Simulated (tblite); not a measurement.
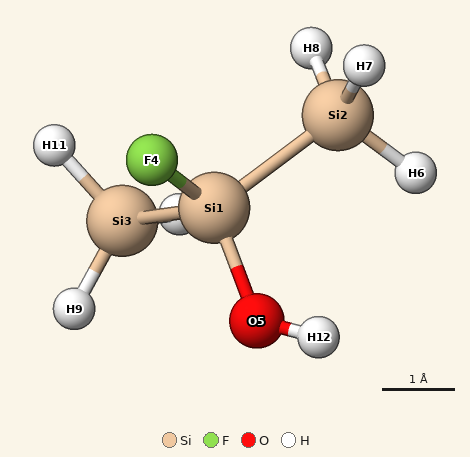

*The structure as given in the input (ball-and-stick view, seen at a tilt; atoms are numbered from 1 in the order of the input).*

Bond lengths as drawn: F–Si 1.66 Å, H–O 0.94 Å, H–Si 1.41 to 1.45 Å, O–Si 1.76 Å and Si–Si 2.22 Å.

## Geometry relaxation, with input and output: Si$_{3}$H$_{7}$OF

System: Si$_{3}$H$_{7}$OF, SMILES O[Si](F)([SiH3])[SiH3].
Method: GFN2-xTB geometry optimisation, gas phase (tblite 0.8.0).

**Input**
```
{"job": {"kind": "relax", "xc": "GFN2-xTB", "basis": "xTB"}, "charge": 0, "multiplicity": 1}
Si     1.068933    -0.671520     0.295571
Si     0.395938     1.021579     1.559467
Si    -0.521600    -1.208079    -1.164413
F      1.390589    -1.979751     1.271582
O      2.524353    -0.178379    -0.566441
H      0.826372     2.251136     0.966156
H      0.974354     0.891959     2.852100
H     -1.045737     0.986257     1.659256
H      0.048905    -1.760373    -2.330431
H     -1.275665    -0.036149    -1.516112
H     -1.398835    -2.165884    -0.570478
H      3.089733     0.543179    -0.372644
```

The first line tells a small driver script what to run in tblite; the rest is the geometry in Å.

Launched with:
```bash
OMP_NUM_THREADS=1 python <driver script> task.json out
```

**What the program printed**
```
step      E/eV     max force
  0    -479.54122    3.124
  1    -479.77914    1.425
  2    -479.88598    0.989
  3    -479.91735    0.568
  4    -479.96164    0.901
  5    -480.00744    1.006
  6    -480.05569    0.655
  7    -480.08522    0.387
  8    -480.10689    0.317
  9    -480.11546    0.302
 10    -480.12464    0.294
 11    -480.13612    0.244
 12    -480.14402    0.243
 13    -480.14959    0.274
 14    -480.15627    0.334
 15    -480.16216    0.248
 16    -480.16607    0.170
 17    -480.16871    0.147
 18    -480.17136    0.178
 19    -480.17585    0.234
 20    -480.18296    0.289
 21    -480.19145    0.321
 22    -480.19993    0.267
 23    -480.20413    0.573
 24    -480.20768    0.338
 25    -480.21251    0.178
 26    -480.21544    0.188
 27    -480.21853    0.261
 28    -480.22192    0.231
 29    -480.22796    0.236
 30    -480.23368    0.163
 31    -480.22949    0.748
 32    -480.23670    0.097
 33    -480.23740    0.081
 34    -480.24030    0.158
 35    -480.24183    0.135
 36    -480.24393    0.060
 37    -480.24424    0.042
 38    -480.24446    0.046
 39    -480.24463    0.047
 40    -480.24501    0.044
 41    -480.24549    0.040
 42    -480.24597    0.040
 43    -480.24625    0.034
 44    -480.24639    0.030
 45    -480.24650    0.026
 46    -480.24668    0.040
 47    -480.24690    0.047
 48    -480.24709    0.036
 49    -480.24717    0.020
 50    -480.24720    0.022
 51    -480.24723    0.022
 52    -480.24728    0.020
 53    -480.24734    0.025
 54    -480.24740    0.019
 55    -480.24743    0.014
 56    -480.24746    0.013
 57    -480.24749    0.020
 58    -480.24755    0.030
 59    -480.24761    0.027
 60    -480.24765    0.013
 61    -480.24766    0.008
 62    -480.24767    0.008
 63    -480.24768    0.014
 64    -480.24771    0.021
 65    -480.24775    0.021
 66    -480.24777    0.012
 67    -480.24778    0.011
 68    -480.24779    0.010
 69    -480.24780    0.015
 70    -480.24783    0.023
 71    -480.24787    0.027
 72    -480.24791    0.019
 73    -480.24792    0.008
```

**Trajectory as extended XYZ (Å, eV, eV/Å), 18 of the 26 frames kept, from step=0 to step=73**
```
12
Properties=species:S:1:pos:R:3:forces:R:3 step=0 energy=-479.54122
Si    1.0689   -0.6715    0.2956    3.0520  -0.2100  -0.6310
Si    0.3959    1.0216    1.5595   -0.2440   0.2900   0.4430
Si   -0.5216   -1.2081   -1.1644   -0.0940  -0.1800  -0.2000
F     1.3906   -1.9798    1.2716    0.0940   0.7290  -0.6130
O     2.5244   -0.1784   -0.5664   -2.3880  -1.6580   0.7480
H     0.8264    2.2511    0.9662    0.0960   0.7430  -0.1610
H     0.9744    0.8920    2.8521    0.2420   0.1870   0.9630
H    -1.0457    0.9863    1.6593   -0.3580   0.1250   0.0760
H     0.0489   -1.7604   -2.3304    0.2670  -0.4970  -1.1220
H    -1.2757   -0.0361   -1.5161   -0.3630   0.4530  -0.1400
H    -1.3988   -2.1659   -0.5705   -0.6100  -0.4970   0.2240
H     3.0897    0.5432   -0.3726    0.3060   0.5160   0.4140
12
Properties=species:S:1:pos:R:3:forces:R:3 step=3 energy=-479.91735
Si    1.1561   -0.6705    0.2763   -0.5160   0.2340   0.0470
Si    0.3947    1.0269    1.5755    0.1700   0.0450   0.1770
Si   -0.5161   -1.2186   -1.1721    0.1520  -0.1900  -0.1730
F     1.4037   -1.9533    1.2471    0.3870   0.0440  -0.1240
O     2.4783   -0.2067   -0.5370    0.2640  -0.2630  -0.1740
H     0.8283    2.2840    0.9627   -0.0820   0.1940   0.1330
H     0.9830    0.9046    2.8964   -0.0270   0.2530   0.3560
H    -1.0619    0.9931    1.6633   -0.0180   0.1010   0.0530
H     0.0557   -1.7820   -2.3801   -0.1290  -0.1470  -0.3590
H    -1.2899   -0.0197   -1.5216    0.0010  -0.0740   0.0000
H    -1.4250   -2.1858   -0.5632   -0.1230  -0.0380  -0.0700
H     3.0705    0.5220   -0.3636   -0.0790  -0.1590   0.1360
12
Properties=species:S:1:pos:R:3:forces:R:3 step=9 energy=-480.11546
Si    1.1044   -0.6286    0.2569   -0.0850  -0.0350   0.0690
Si    0.4270    1.0796    1.6637    0.1140  -0.2270  -0.1630
Si   -0.5050   -1.2884   -1.2544    0.1790   0.0410   0.1130
F     1.5411   -1.9003    1.1789   -0.0240  -0.0060   0.0480
O     2.4893   -0.3079   -0.5444   -0.0030   0.2680   0.0230
H     0.7965    2.3551    1.0348    0.0270   0.0930   0.1530
H     0.9647    1.0152    3.0256   -0.0600   0.1380  -0.0210
H    -1.0363    1.0375    1.6950   -0.0050   0.0540   0.1240
H    -0.0053   -1.8415   -2.5141   -0.1320  -0.0390  -0.0020
H    -1.2784   -0.0715   -1.5303   -0.0520   0.0070  -0.1500
H    -1.4565   -2.1973   -0.6111    0.0020  -0.1100  -0.1110
H     3.0358    0.4421   -0.3170    0.0380  -0.1820  -0.0830
12
Properties=species:S:1:pos:R:3:forces:R:3 step=12 energy=-480.14402
Si    1.0935   -0.6355    0.2589    0.0530   0.0090   0.1210
Si    0.4426    1.0662    1.6580   -0.0380   0.0960   0.0740
Si   -0.4915   -1.2925   -1.2572   -0.0220  -0.0220  -0.0200
F     1.5589   -1.8934    1.1788   -0.0360  -0.0950   0.1030
O     2.4646   -0.2929   -0.5421   -0.0220   0.0210  -0.2410
H     0.7940    2.3714    1.0846    0.0710   0.0540   0.0240
H     0.9454    1.0616    3.0312    0.0410   0.0140   0.0410
H    -1.0165    1.0551    1.7252   -0.1090  -0.0050   0.0600
H    -0.0462   -1.8547   -2.5249    0.0280  -0.0790  -0.1100
H    -1.2760   -0.0944   -1.5588   -0.0710   0.1130  -0.1070
H    -1.4484   -2.2114   -0.6491   -0.0590  -0.1590   0.0140
H     3.0569    0.4144   -0.3209    0.1630   0.0530   0.0420
12
Properties=species:S:1:pos:R:3:forces:R:3 step=18 energy=-480.17136
Si    1.0983   -0.6340    0.2702   -0.1610   0.0750  -0.0060
Si    0.4393    1.0907    1.6849    0.0610  -0.0950  -0.0340
Si   -0.4978   -1.3064   -1.2772    0.1200  -0.0020   0.0700
F     1.5706   -1.8974    1.1985   -0.0280   0.1400  -0.0750
O     2.4307   -0.2537   -0.5907   -0.0690   0.0610  -0.0070
H     0.8124    2.4023    1.1373    0.0190   0.0110  -0.0310
H     0.9440    1.1083    3.0596    0.0420  -0.0500   0.0310
H    -1.0217    1.0709    1.7710   -0.0430   0.0050   0.0140
H    -0.0768   -1.8859   -2.5551    0.0620  -0.0040   0.0220
H    -1.2795   -0.1064   -1.6105   -0.0130  -0.0030  -0.0120
H    -1.4453   -2.2589   -0.6889    0.0040  -0.0130   0.0140
H     3.1032    0.3645   -0.3155    0.0050  -0.1240   0.0170
12
Properties=species:S:1:pos:R:3:forces:R:3 step=21 energy=-480.19145
Si    1.0627   -0.6023    0.2541   -0.1060   0.1810   0.2430
Si    0.4326    1.1096    1.7151    0.1000  -0.0830  -0.0620
Si   -0.4977   -1.3186   -1.2865    0.1710  -0.0050   0.0750
F     1.5606   -1.8496    1.1925    0.0160   0.0820  -0.0730
O     2.3666   -0.1931   -0.6299    0.1550   0.1010   0.0000
H     0.8394    2.4158    1.1550   -0.0820  -0.0990   0.0660
H     0.9694    1.1080    3.0904   -0.0630  -0.0460  -0.1610
H    -1.0359    1.0776    1.8058    0.1020   0.0700   0.0400
H    -0.0644   -1.9028   -2.5470    0.1470  -0.0790  -0.1470
H    -1.2703   -0.1344   -1.6463   -0.1660   0.1430  -0.0490
H    -1.4244   -2.2889   -0.7140   -0.1090  -0.0800   0.1000
H     3.1386    0.2729   -0.3057   -0.1650  -0.1860  -0.0310
12
Properties=species:S:1:pos:R:3:forces:R:3 step=27 energy=-480.21853
Si    1.0268   -0.5468    0.2554   -0.0780  -0.0920  -0.0230
Si    0.4335    1.1244    1.7387    0.0500  -0.0680  -0.0760
Si   -0.4929   -1.3292   -1.3004    0.0350   0.0150   0.0120
F     1.5620   -1.7901    1.1758    0.0460   0.0010  -0.0060
O     2.3105   -0.1353   -0.6577    0.2390   0.0710   0.0770
H     0.8459    2.4162    1.1832   -0.0330   0.1140   0.0110
H     0.9846    1.0935    3.0953    0.0170  -0.0430   0.0350
H    -1.0248    1.1022    1.8481   -0.0700   0.0740   0.0580
H    -0.0189   -1.9272   -2.5515    0.0800   0.0060   0.0260
H    -1.2859   -0.1560   -1.6835   -0.1060   0.0010  -0.0480
H    -1.4126   -2.3160   -0.7221   -0.0040   0.0250   0.0240
H     3.1492    0.1582   -0.2977   -0.1760  -0.1050  -0.0900
12
Properties=species:S:1:pos:R:3:forces:R:3 step=30 energy=-480.23368
Si    1.0024   -0.5300    0.2396   -0.0770  -0.0350   0.0180
Si    0.4345    1.1336    1.7417    0.0250  -0.0400  -0.0280
Si   -0.5045   -1.3279   -1.3239    0.1420  -0.0100   0.0790
F     1.5792   -1.7521    1.1697    0.0030   0.0240  -0.0810
O     2.2820   -0.0899   -0.6688   -0.0470  -0.0730  -0.0430
H     0.8338    2.4400    1.2167    0.0140   0.1140  -0.0120
H     0.9962    1.0629    3.0910    0.0650  -0.0360   0.0580
H    -1.0160    1.1500    1.9025   -0.1440   0.0260   0.0210
H     0.0495   -1.9416   -2.5371   -0.0200   0.0430   0.0430
H    -1.3299   -0.1849   -1.7261   -0.0620  -0.0120  -0.0730
H    -1.3969   -2.3217   -0.7208   -0.0380  -0.0200  -0.0090
H     3.1470    0.0555   -0.3009    0.1380   0.0190   0.0260
12
Properties=species:S:1:pos:R:3:forces:R:3 step=36 energy=-480.24393
Si    0.9878   -0.5038    0.2376    0.0090   0.0600  -0.0020
Si    0.4215    1.1572    1.7548    0.0140  -0.0090  -0.0040
Si   -0.5008   -1.3273   -1.3206   -0.0460  -0.0060  -0.0110
F     1.5913   -1.7303    1.1414   -0.0380  -0.0070   0.0060
O     2.2760   -0.0797   -0.6715    0.0110  -0.0040   0.0240
H     0.8280    2.4770    1.2509   -0.0210  -0.0090   0.0290
H     1.0229    1.0334    3.0893   -0.0040  -0.0020  -0.0210
H    -1.0345    1.1905    1.9468    0.0440   0.0000  -0.0070
H     0.0844   -1.9383   -2.5163    0.0200  -0.0070  -0.0080
H    -1.3644   -0.2318   -1.7829    0.0160  -0.0120   0.0010
H    -1.3928   -2.3334   -0.7335    0.0020  -0.0130   0.0110
H     3.1580   -0.0194   -0.3123   -0.0070   0.0080  -0.0170
12
Properties=species:S:1:pos:R:3:forces:R:3 step=39 energy=-480.24463
Si    0.9850   -0.4954    0.2366   -0.0120  -0.0190  -0.0260
Si    0.4207    1.1583    1.7539    0.0170   0.0040   0.0080
Si   -0.5041   -1.3261   -1.3204    0.0120  -0.0180  -0.0050
F     1.5861   -1.7260    1.1387   -0.0450   0.0120  -0.0040
O     2.2744   -0.0744   -0.6702    0.0230   0.0050  -0.0020
H     0.8247    2.4789    1.2565   -0.0050   0.0260   0.0160
H     1.0270    1.0233    3.0825    0.0110   0.0020   0.0210
H    -1.0320    1.1967    1.9527    0.0030  -0.0070  -0.0050
H     0.0976   -1.9371   -2.5093   -0.0020  -0.0020   0.0040
H    -1.3704   -0.2382   -1.7905    0.0010   0.0050  -0.0070
H    -1.3906   -2.3349   -0.7310   -0.0040  -0.0180   0.0080
H     3.1590   -0.0311   -0.3158    0.0000   0.0090  -0.0090
12
Properties=species:S:1:pos:R:3:forces:R:3 step=45 energy=-480.24650
Si    0.9777   -0.4790    0.2246    0.0020   0.0140   0.0130
Si    0.4290    1.1676    1.7616   -0.0010   0.0040  -0.0010
Si   -0.5079   -1.3358   -1.3233    0.0110   0.0090  -0.0210
F     1.5536   -1.7162    1.1331   -0.0090  -0.0050   0.0020
O     2.2779   -0.0670   -0.6724   -0.0090  -0.0110  -0.0030
H     0.8202    2.5004    1.2861    0.0080   0.0100   0.0040
H     1.0391    1.0210    3.0893    0.0000  -0.0060  -0.0140
H    -1.0243    1.2012    1.9633    0.0100  -0.0120   0.0030
H     0.1057   -1.9441   -2.5074    0.0030  -0.0170   0.0020
H    -1.3725   -0.2540   -1.8119   -0.0130  -0.0090   0.0100
H    -1.3873   -2.3534   -0.7343    0.0160   0.0180  -0.0010
H     3.1661   -0.0464   -0.3251   -0.0180   0.0050   0.0080
12
Properties=species:S:1:pos:R:3:forces:R:3 step=48 energy=-480.24709
Si    0.9741   -0.4708    0.2227   -0.0080  -0.0070  -0.0020
Si    0.4322    1.1739    1.7623   -0.0010   0.0010   0.0210
Si   -0.5039   -1.3349   -1.3275    0.0090  -0.0100  -0.0330
F     1.5395   -1.7133    1.1315    0.0000   0.0100  -0.0030
O     2.2753   -0.0655   -0.6757   -0.0050  -0.0140   0.0090
H     0.8215    2.5113    1.2982    0.0050   0.0030  -0.0010
H     1.0442    1.0169    3.0884    0.0020  -0.0030  -0.0170
H    -1.0202    1.1992    1.9694    0.0020  -0.0020   0.0000
H     0.1111   -1.9533   -2.5069    0.0000   0.0060   0.0130
H    -1.3788   -0.2634   -1.8173   -0.0110   0.0110  -0.0080
H    -1.3797   -2.3526   -0.7367    0.0000  -0.0050   0.0170
H     3.1620   -0.0537   -0.3250    0.0060   0.0110   0.0050
12
Properties=species:S:1:pos:R:3:forces:R:3 step=54 energy=-480.24740
Si    0.9698   -0.4691    0.2207    0.0070   0.0090   0.0010
Si    0.4325    1.1763    1.7626    0.0000  -0.0110  -0.0160
Si   -0.5049   -1.3343   -1.3326   -0.0070   0.0060   0.0100
F     1.5306   -1.7116    1.1317   -0.0030   0.0000   0.0050
O     2.2756   -0.0701   -0.6735   -0.0050  -0.0030  -0.0130
H     0.8241    2.5150    1.3028   -0.0050  -0.0060   0.0000
H     1.0506    1.0125    3.0835    0.0050  -0.0020   0.0090
H    -1.0198    1.1966    1.9712    0.0050   0.0090   0.0060
H     0.1148   -1.9555   -2.5064    0.0000  -0.0010  -0.0090
H    -1.3837   -0.2647   -1.8234    0.0040  -0.0120  -0.0040
H    -1.3744   -2.3522   -0.7306    0.0020   0.0060  -0.0030
H     3.1620   -0.0490   -0.3224   -0.0030   0.0060   0.0130
12
Properties=species:S:1:pos:R:3:forces:R:3 step=57 energy=-480.24749
Si    0.9700   -0.4693    0.2206    0.0030  -0.0070  -0.0090
Si    0.4333    1.1755    1.7610    0.0050   0.0010   0.0200
Si   -0.5048   -1.3335   -1.3332    0.0140  -0.0080  -0.0080
F     1.5272   -1.7125    1.1332   -0.0040   0.0050   0.0010
O     2.2763   -0.0735   -0.6740    0.0030  -0.0010  -0.0090
H     0.8248    2.5153    1.3045   -0.0050  -0.0040  -0.0070
H     1.0523    1.0133    3.0828   -0.0010  -0.0050  -0.0060
H    -1.0186    1.1955    1.9716    0.0030   0.0090   0.0030
H     0.1123   -1.9567   -2.5087   -0.0040   0.0080   0.0090
H    -1.3840   -0.2658   -1.8252   -0.0030  -0.0010  -0.0050
H    -1.3725   -2.3511   -0.7296   -0.0070  -0.0020   0.0020
H     3.1611   -0.0432   -0.3194   -0.0040   0.0060   0.0090
12
Properties=species:S:1:pos:R:3:forces:R:3 step=63 energy=-480.24768
Si    0.9694   -0.4695    0.2178    0.0000   0.0060   0.0070
Si    0.4347    1.1743    1.7619   -0.0010  -0.0030  -0.0140
Si   -0.5047   -1.3338   -1.3353   -0.0080   0.0030   0.0010
F     1.5211   -1.7114    1.1353   -0.0010  -0.0020   0.0010
O     2.2785   -0.0798   -0.6756   -0.0030   0.0010   0.0040
H     0.8243    2.5137    1.3027    0.0010  -0.0010  -0.0030
H     1.0576    1.0091    3.0805    0.0030  -0.0020   0.0070
H    -1.0168    1.1978    1.9743    0.0040   0.0030   0.0070
H     0.1118   -1.9561   -2.5102    0.0030  -0.0070  -0.0040
H    -1.3859   -0.2686   -1.8305    0.0030  -0.0050   0.0030
H    -1.3716   -2.3493   -0.7258   -0.0010   0.0010  -0.0080
H     3.1588   -0.0325   -0.3115    0.0000   0.0040   0.0000
12
Properties=species:S:1:pos:R:3:forces:R:3 step=66 energy=-480.24777
Si    0.9687   -0.4704    0.2182    0.0010   0.0030   0.0040
Si    0.4363    1.1745    1.7616   -0.0040  -0.0050  -0.0100
Si   -0.5044   -1.3346   -1.3367   -0.0050   0.0010  -0.0010
F     1.5167   -1.7126    1.1374    0.0000  -0.0010  -0.0010
O     2.2792   -0.0815   -0.6734    0.0020   0.0020   0.0010
H     0.8253    2.5129    1.2984    0.0020  -0.0040   0.0050
H     1.0600    1.0062    3.0797    0.0070   0.0060   0.0010
H    -1.0141    1.1997    1.9793   -0.0010   0.0030   0.0030
H     0.1107   -1.9590   -2.5115    0.0040  -0.0010   0.0000
H    -1.3863   -0.2698   -1.8318    0.0070  -0.0020   0.0020
H    -1.3734   -2.3494   -0.7291    0.0000  -0.0010  -0.0030
H     3.1587   -0.0222   -0.3085   -0.0120   0.0000   0.0000
12
Properties=species:S:1:pos:R:3:forces:R:3 step=72 energy=-480.24791
Si    0.9629   -0.4695    0.2172   -0.0060  -0.0080  -0.0030
Si    0.4361    1.1741    1.7627    0.0060   0.0080   0.0160
Si   -0.5046   -1.3380   -1.3411    0.0070  -0.0040   0.0030
F     1.5102   -1.7106    1.1380    0.0020  -0.0060  -0.0010
O     2.2746   -0.0794   -0.6722   -0.0070   0.0000   0.0010
H     0.8305    2.5106    1.2998   -0.0010   0.0050  -0.0050
H     1.0717    1.0065    3.0761   -0.0020  -0.0010  -0.0050
H    -1.0120    1.2079    1.9936    0.0020  -0.0030  -0.0030
H     0.1164   -1.9648   -2.5117    0.0020   0.0040   0.0010
H    -1.3847   -0.2742   -1.8393   -0.0010   0.0040  -0.0060
H    -1.3751   -2.3533   -0.7368   -0.0010  -0.0010   0.0020
H     3.1516   -0.0154   -0.3027    0.0000   0.0020  -0.0010
12
Properties=species:S:1:pos:R:3:forces:R:3 step=73 energy=-480.24792
Si    0.9620   -0.4698    0.2173   -0.0030  -0.0030   0.0030
Si    0.4361    1.1743    1.7634    0.0050   0.0040   0.0040
Si   -0.5045   -1.3386   -1.3415    0.0010  -0.0010   0.0020
F     1.5095   -1.7109    1.1382    0.0010  -0.0060  -0.0010
O     2.2739   -0.0791   -0.6716   -0.0080  -0.0010   0.0000
H     0.8315    2.5102    1.2989   -0.0030   0.0040  -0.0030
H     1.0731    1.0065    3.0756    0.0000  -0.0010   0.0010
H    -1.0119    1.2085    1.9952    0.0040  -0.0020  -0.0030
H     0.1169   -1.9655   -2.5118    0.0030   0.0040  -0.0010
H    -1.3842   -0.2741   -1.8399    0.0020   0.0000  -0.0050
H    -1.3758   -2.3538   -0.7381    0.0000   0.0000   0.0020
H     3.1508   -0.0137   -0.3021   -0.0010   0.0010   0.0000
```

**Key numbers**

- outcome: converged
- total energy: −480.2479 eV
- hardware: 1 CPU thread, shared host
- wall time: 1.1 s
- peak memory: 0.18 GiB

Hardware used: one thread of Arm Neoverse V2. The machine was shared with other jobs.
